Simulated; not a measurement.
# Run report: Hf₂S, single-point calculation

System: Hf₂S (I4/mcm, 6 atoms in the cell).
Method: DFT, PBE, plane waves, PAW, Ueff = 2 eV on Hf d.

The structure was made by a generator, so it may or may not be a known phase.

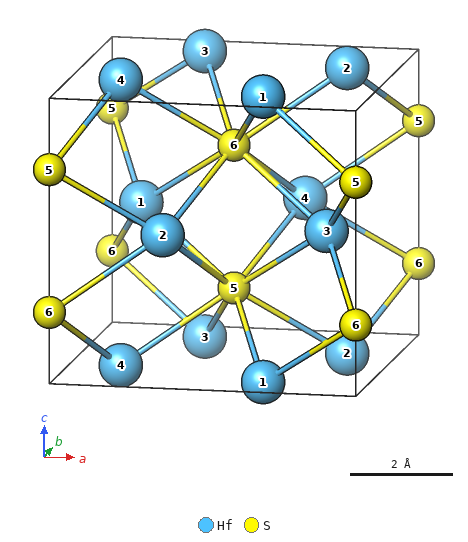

The input geometry (ball-and-stick view of the cell 2 times as large as that of the calculation, set on its symmetry axes, seen slightly off an axis; atoms are numbered from 1 in the order of the input). An atom can appear more than once, as a periodic image.

### The input
```yaml
crystal:
  lattice:
    - [-3.0773266037, 3.0773266037, 2.8682544391]
    - [3.0773266037, -3.0773266037, 2.8682544391]
    - [3.0773266037, 3.0773266037, -2.8682544391]
  atoms:
    - { symbol: Hf, position: [0.1640360152, 0.6640360152, 0.8280720304] }
    - { symbol: Hf, position: [0.6640360152, 0.8359639848, 0.5] }
    - { symbol: Hf, position: [0.8359639848, 0.3359639848, 0.1719279696] }
    - { symbol: Hf, position: [0.3359639848, 0.1640360152, 0.5] }
    - { symbol: S, position: [0.75, 0.75, 0.0] }
    - { symbol: S, position: [0.25, 0.25, 0.0] }
  symmetry: { detect: false }
basis:
  ecutwfc: 420
kpoints:
  mp_grid: { grid: [10, 10, 10] }
hamiltonian:
  xc: pbe
  hubbard: { sites: [{ species: Hf, l: d, u_eff: 2.0 }], double_counting: fll }
scf:
  occupations: { method: gaussian, width: 0.1 }
output:
  forces: true
  eigenvalues: true
  stress: true
```

Machine: 1 thread of Intel Xeon (Sapphire Rapids), 16 GiB of memory available, shared host.

Run as:
```bash
dft run input.yaml --threads 1 --pin off --max-ram 2560MiB --backend cpu --events-out ev --progress --plain --runs-dir out
```

### The program's output
```
Hf: projections on atomic orbitals take those of the free atom [Kr 4d10] 4f14 5s2 5p6 5d2 6s2, of charge +0.00 (hamiltonian.pseudopotentials.projection_atoms); the dataset's partial waves leave at most 4.9e-5 of an orbital's norm unspanned inside its sphere
S: projections on atomic orbitals take those of the free atom [Ne] 3s2 3p4, of charge +0.00 (hamiltonian.pseudopotentials.projection_atoms); the dataset's partial waves leave at most 1.6e-7 of an orbital's norm unspanned inside its sphere
Engine: dft, x86_64-unknown-linux-gnu
Pseudopotentials: kind: paw
Pseudopotential: Hf, paw, valence charge 26, recommended cutoff 420 eV (normal), Hf.paw
Pseudopotential: S, paw, valence charge 6, recommended cutoff 420 eV (normal), S.paw
Functional definition: PBE
  parameter kappa = 0.804
  parameter beta = 0.06672455060314922
  exchange = pbe_x(kappa = kappa, mu = beta*pi^2/3)
  correlation = pbe_c(beta = beta)
Error: memory limit exceeded: the `cold-start seed` phase needs 2.71 GiB against the run's memory maximum of 2.50 GiB; largest carriers: hubbard atomic tables 1.21 GiB, wavefunctions 1.12 GiB, unmodelled-tail allowance 0.28 GiB, plane-wave basis 0.07 GiB, ion tables 0.04 GiB; this run sums exchange and correlation above basis.xc_grid: 1 (its plan line states the level, which a resume's fixed deck keeps): xc box scratch, where this phase holds it, is freed by typing basis.xc_grid: 1 where that is served, the dense box, on which forces and the stress change with where the atoms sit on the grid; above 1 it holds sets of fields, each of the dense FFT grid's size, one where xc_sum_sets_ram_shed is told, and more where that grid is small for the threads, which a lower --threads can ease, or where more sets divide its points along the first axis more evenly among the threads; basis.xc_grid: 2 can take less where it holds more than four sets; beside a kernel that the sum folds it holds no such fields, which stand under nonlocal-correlation fold; on files that bring a core charge a lower level frees more under converged xc re-evaluation or converged xc re-evaluation excess, where this phase holds it, and far more under ion tables or, behind the SCF, source scf tables, which hold that charge on the exchange–correlation grid, the cube of the level in points for each point of the dense grid (where the key is left out runs that use forces, runs that use the stress, dielectric runs by a finite field, finite-displacement phonons, runs of phonons.displacement_patterns under a GGA or a meta-GGA, phonons by method: dfpt, dielectric runs by the response, runs on support functions, runs on PAW files under a meta-GGA or a hybrid on one, runs at kind: all_electron or under a hybrid on a GGA, runs under a text's formulas of a gradient, and runs on PAW files that evaluate rPW86 or Becke's exchange or LYP's correlation can take a finer level, which can go by the root key accuracy; a number is taken as typed; a frozen pass over a finer state takes that state's level too); a lower level also moves a phonon response's frequencies, a U that a linear-response series measures and a field's Born charges, by the response (dielectric, § Limitations, in the input reference) or by a finite field; with basis.ecutrho_ratio left out a phonons.method: dfpt run under a GGA can take a denser grid at level 1, and more memory; under checkpoint.post_process_only, output.atomic_orbital_hamiltonian's pass stands at its saved state's level: that level is lowered only in the run that saves the state, and a lower --threads takes less chiefly on a dense grid that is small for the threads; a later phase of this entry needs more than this one; wavefunction blocks cannot be spilled: the DFT+U terms tabulate every k-point at once
with nothing else changed it takes a maximum of at least 2.72 GiB, with nothing to spare, and 2.99 GiB leaves up to a tenth: --max-ram 2.99GiB where that set the maximum, else more of the term that did, and with no share typed, where 2.99 GiB is over 0.88 of the host's memory or its container's limit, a share of 0.88 or more that holds the maximum too (--max-ram-frac F), where one does; The budget is ten elevenths of this run's memory maximum, which was set by `override`, `--max-ram`. Only more of that lifts it, as far as the next of its terms, where there is one: `probe`, the memory found free on the host or within its container's limit (plus what this process already holds); `hard-limit-fraction`, `--max-ram-frac`'s share of the host's memory or its container's limit, at most the whole. Or run on fewer --threads (every phase holds memory for each worker), or reduce the deck (k-points, bands, cutoff, basis.xc_grid; a resume cannot: its deck is fixed); --dry-run prints the memory plan (there is none under scf.eigensolver.kind: dense, nor of a phonons: deck that is refused for the q-mesh of its integrals; under relax.cell it leaves out what runs after the relaxation; the manual's page Python interface lists what else it leaves out, under The engine at run.memory_plan())
```

### What the run reported

- outcome: refused by the program
- space group (tolerance 0.01 Å): I4/mcm (140)

### What went wrong

Settings chosen away from the usual ones: crystal.symmetry set to {"detect": false}; hamiltonian.hubbard set to {"sites": [{"species": "Hf", "l": "d", "u_eff": 2.0}], "double_counting": "fll"}. The program refused the input: “memory limit exceeded: the `cold-start seed` phase needs 2.71 GiB against the run's memory maximum of 2.50 GiB; largest carriers: hubbard atomic tables 1.21 GiB, wavefunctions 1.12 GiB, unmodelled-tail allowance 0.28 GiB, plane-wave basis 0.07 GiB, ion tables 0.04 GiB …”

Cost: the run behind this (6 atoms in its input) lasted 16 s of wall time on one thread of Intel Xeon Platinum 8488C (Sapphire Rapids). The machine was shared, and the program was a development build.
